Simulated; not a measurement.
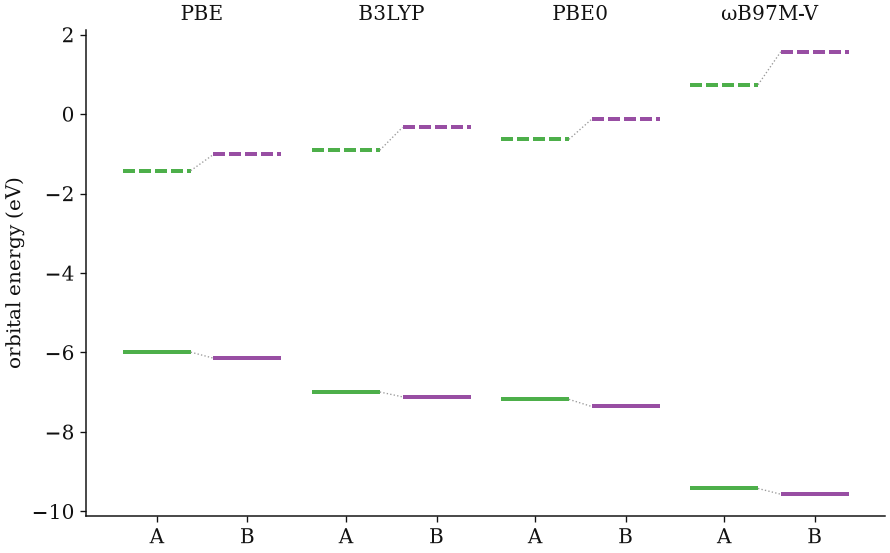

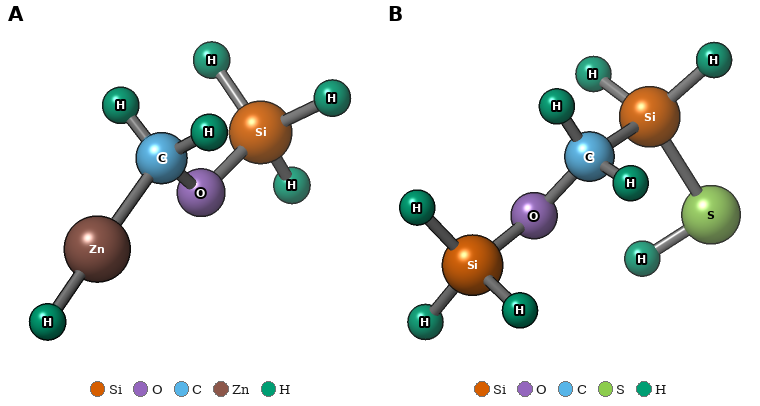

One change: A, CH₆OSiZn (SMILES [SiH3]O[CH2][ZnH]), becomes B, CH₈OSSi₂ (SMILES [SiH3]OC[SiH2]S). ZnH on C is replaced by SiH₃S (bound through Si). HOMO (solid) and LUMO (dashed) computed in def2-TZVPP at PBE0-D4/def2-TZVP geometries, both minima by their frequencies, gas phase. Empty levels above zero depend strongly on the basis.

Q: What does the change do to HOMO and LUMO?

A: PBE: the HOMO falls by 0.15 eV, the LUMO rises by 0.41 eV, and the separation goes from 4.57 to 5.13 eV. B3LYP: the HOMO falls by 0.12 eV, the LUMO rises by 0.58 eV, and the separation goes from 6.09 to 6.78 eV. PBE0: the HOMO falls by 0.18 eV, the LUMO rises by 0.51 eV, and the separation goes from 6.54 to 7.23 eV. ωB97M-V: the HOMO falls by 0.14 eV, the LUMO rises by 0.83 eV, and the separation goes from 10.16 to 11.13 eV.

Q: Do the functionals agree on the effect?

A: They agree on the direction for both levels; the HOMO shift lies between −0.18 and −0.12 eV and the LUMO shift between 0.41 and 0.83 eV, while the separations themselves differ by up to 6.0 eV between functionals.

Known limits of this run: one conformer of each flexible molecule.
